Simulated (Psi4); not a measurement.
# C4H5N (3-butenenitrile): MP3/def2-SVP

Aim: the energy change on altering one bond length of C4H5N (3-butenenitrile) at MP3/def2-SVP, from 2 runs. 

The results are computed with Psi4 1.11.

2 further runs of the same task are left out: 2 set aside as unsound or not needed.

### 1 Starting point

The species is C4H5N (10 atoms), meant as a singlet with charge 0. As SMILES, `C=CCC#N`. The coordinates come from a PBE0-D4/def2-TZVP relaxation. This is one conformer, not always the lowest.

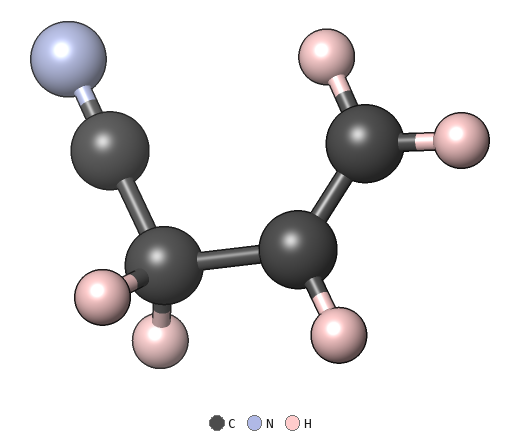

Viewed from a chosen angle; carbon dark grey, nitrogen light blue, hydrogen pink.

### 2 The energy at MP3/def2-SVP

Input file run.py:

```python
import psi4

psi4.set_memory(1600000000)
psi4.set_num_threads(1)
psi4.core.set_output_file('output.dat', False)

m = psi4.geometry("""
0 1
C
C 1 1.322363
C 2 1.502199 1 125.59205
C 3 1.453009 2 113.86211 1 -0.12447
N 4 1.149072 2 145.53812 1 -0.21675
H 1 1.085139 2 121.75988 3 0.04997
H 1 1.082931 6 117.43059 2 -179.95096
H 2 1.086392 1 120.2627 7 -0.01261
H 3 1.096026 4 108.27866 2 -122.79223
H 3 1.096031 9 105.90373 4 115.94082
symmetry c1
no_reorient
no_com
""")

options = {'basis': 'def2-SVP', 'reference': 'rhf', 'puream': True, 'e_convergence': 1e-09, 'd_convergence': 1e-08, 'scf_type': 'pk', 'num_frozen_docc': 5, 'mp_type': 'conv'}
psi4.set_options(options)

e_tot, wfn = psi4.energy('mp3', return_wfn=True)
print(f'total energy {e_tot:.8f} hartree = {e_tot * 27.211386:.5f} eV')
```

Run with:

```bash
$ python run.py
```

output.dat:

```text
[...]
  Running in c1 symmetry.
[...]
  Nuclear repulsion =  143.411209948302115
[...]
  Multiplicity = 1
[...]
  Nalpha       = 18
  Nbeta        = 18
[...]
    Number of basis functions: 95
[...]
   @RHF iter   1:  -208.51510027496658   -9.37343e-01   4.72321e-03 DIIS/ADIIS
[...]
   @RHF iter  14:  -208.64433282149739   -4.54747e-12   3.93137e-09 DIIS
[...]
    Orbital Energies [Eh]
    ---------------------
    Doubly Occupied:
       1A    -15.572835     2A    -11.292996     3A    -11.280516
       4A    -11.263024     5A    -11.247588     6A     -1.214500
       7A     -1.101894     8A     -0.987113     9A     -0.801393
      10A     -0.697377    11A     -0.659509    12A     -0.641125
      13A     -0.594643    14A     -0.555568    15A     -0.528046
      16A     -0.468014    17A     -0.467803    18A     -0.389315
[...]
  @RHF Final Energy:  -208.64433282149739
   => Energetics <=
    Nuclear Repulsion Energy =            143.4112099483021154
    One-Electron Energy =                -564.5845682502584850
    Two-Electron Energy =                 212.5290254804589551
    Total Energy =                       -208.6443328214973860
[...]
 Multipole Moments:
 ------------------------------------------------------------------------------------
     Multipole            Electronic (a.u.)      Nuclear  (a.u.)        Total (a.u.)
 ------------------------------------------------------------------------------------
 L = 1.  Multiply by 2.5417464519 to convert [e a0] to [Debye]
 Dipole X            :         -0.0066168            0.0104711            0.0038542
 Dipole Y            :         -3.8501518            5.2059557            1.3558039
 Dipole Z            :          0.1589092            0.5811562            0.7400654
 Magnitude           :                                                    1.5446411
[...]
	SCS-MP2 Total Energy (a.u.)        :  -209.31544253646044
	SOS-MP2 Total Energy (a.u.)        :  -209.31071141033686
[...]
	SOS-PI-MP2 Total Energy (a.u.)     :  -209.36197130178607
[...]
	MP2 Total Energy (a.u.)            :  -209.32490478870750
[...]
	SCS-MP3 Total Energy (a.u.)        :  -209.32231518662064
[...]
	MP3 Total Energy (a.u.)            :  -209.35239538934826
[...]
```

Standard output:

```text
total energy -209.35239539 hartree = -5696.76884 eV
```

Run time: 13 s. Hardware: 1 thread of Intel Xeon Platinum 8259CL at 2.50GHz (Skylake/Cascade Lake), shared host; peak memory 0.71 GiB.

### 3 The distorted shape at the same level

Input file c4h5n.xyz:

```xyz
10
C4H5N
C     -1.145071    -0.931794    -0.510838
C     -0.346771    -0.980194     0.542262
C      0.704229     0.035206     0.890062
C      0.796329     1.133706    -0.056538
N      0.858629     1.995406    -0.814138
H     -1.078900     0.123300    -1.444900
H     -1.878271    -1.708994    -0.687238
H     -0.418271    -1.804694     1.246062
H      0.509129     0.453506     1.884162
H      1.686729    -0.446294     0.954362
```

Input file c4h5n_ase.py:

```python
import numpy as np
from ase.calculators.psi4 import Psi4
from ase.io import read

a = read('c4h5n.xyz')
calc = Psi4(atoms=a, method='mp3', basis='def2-SVP', memory='1600MB', num_threads=1, charge=0, multiplicity=1, label='psi4-calc', reference='rhf')
calc.psi4.set_options({'puream': True, 'e_convergence': 1e-09, 'd_convergence': 1e-08, 'scf_type': 'pk', 'num_frozen_docc': 5, 'mp_type': 'conv'})
a.calc = calc

print(f'energy: {a.get_potential_energy():.6f} eV')
```

Run with:

```bash
$ python c4h5n_ase.py
```

psi4-calc.dat:

```text
[...]
  Running in c1 symmetry.
[...]
  Nuclear repulsion =  142.502457222227804
[...]
  Multiplicity = 1
[...]
  Nalpha       = 18
  Nbeta        = 18
[...]
    Number of basis functions: 95
[...]
   @RHF iter   1:  -208.47324020193329   -1.04931e+00   4.63765e-03 DIIS/ADIIS
[...]
   @RHF iter  14:  -208.59995927362343   -1.70530e-12   4.15450e-09 DIIS
[...]
    Orbital Energies [Eh]
    ---------------------
    Doubly Occupied:
       1A    -15.571969     2A    -11.293670     3A    -11.280505
       4A    -11.275824     5A    -11.265890     6A     -1.214017
       7A     -1.100750     8A     -0.982502     9A     -0.786724
      10A     -0.697398    11A     -0.641520    12A     -0.636946
      13A     -0.592243    14A     -0.553547    15A     -0.487117
      16A     -0.467672    17A     -0.464798    18A     -0.391875
[...]
  @RHF Final Energy:  -208.59995927362343
   => Energetics <=
    Nuclear Repulsion Energy =            142.5024572222278039
    One-Electron Energy =                -562.7948951626921144
    Two-Electron Energy =                 211.6924786668408842
    Total Energy =                       -208.5999592736234263
[...]
 Multipole Moments:
 ------------------------------------------------------------------------------------
     Multipole            Electronic (a.u.)      Nuclear  (a.u.)        Total (a.u.)
 ------------------------------------------------------------------------------------
 L = 1.  Multiply by 2.5417464519 to convert [e a0] to [Debye]
 Dipole X            :          1.7449683           -1.8726748           -0.1277065
 Dipole Y            :          3.0588683           -4.2685055           -1.2096372
 Dipole Z            :         -0.7561301            1.7665786            1.0104484
 Magnitude           :                                                    1.5813087
[...]
	SCS-MP2 Total Energy (a.u.)        :  -209.27658585069591
	SOS-MP2 Total Energy (a.u.)        :  -209.27202517757132
[...]
	SOS-PI-MP2 Total Energy (a.u.)     :  -209.32372255479808
[...]
	MP2 Total Energy (a.u.)            :  -209.28570719694505
[...]
	SCS-MP3 Total Energy (a.u.)        :  -209.28341862253518
[...]
	MP3 Total Energy (a.u.)            :  -209.31303828430208
[...]
```

Standard output:

```text
energy: -5695.697885 eV
```

Run time: 13 s. Hardware: 1 thread of Intel Xeon Platinum 8259CL at 2.50GHz (Skylake/Cascade Lake), shared host; peak memory 0.71 GiB.

### 4 What came out

At MP3/def2-SVP, 5 core orbitals frozen:

| quantity | value |
| --- | --- |
| first shape: total energy | -209.35240 Eh |
| first shape: HOMO energy (Hartree–Fock orbitals) | -10.59 eV |
| first shape: LUMO energy (Hartree–Fock orbitals) | 4.14 eV |
| first shape: HOMO–LUMO gap (Hartree–Fock orbitals) | 14.73 eV |
| first shape: correlation energy (5 core orbitals frozen) | -708.1 mEh |
| distorted shape: total energy | -209.31304 Eh |
| distorted shape: HOMO energy (Hartree–Fock orbitals) | -10.66 eV |
| distorted shape: LUMO energy (Hartree–Fock orbitals) | 4.14 eV |
| distorted shape: HOMO–LUMO gap (Hartree–Fock orbitals) | 14.81 eV |
| distorted shape: correlation energy (5 core orbitals frozen) | -713.1 mEh |
| energy change with the C1–H6 bond stretched from 1.085 to 1.411 Å | 1.071 eV |

In words: With the C1–H6 bond stretched from 1.085 to 1.411 Å the energy rises by 1.07 eV (25 kcal/mol). The first shape isn't relaxed at this level, so the change isn't measured from a minimum.
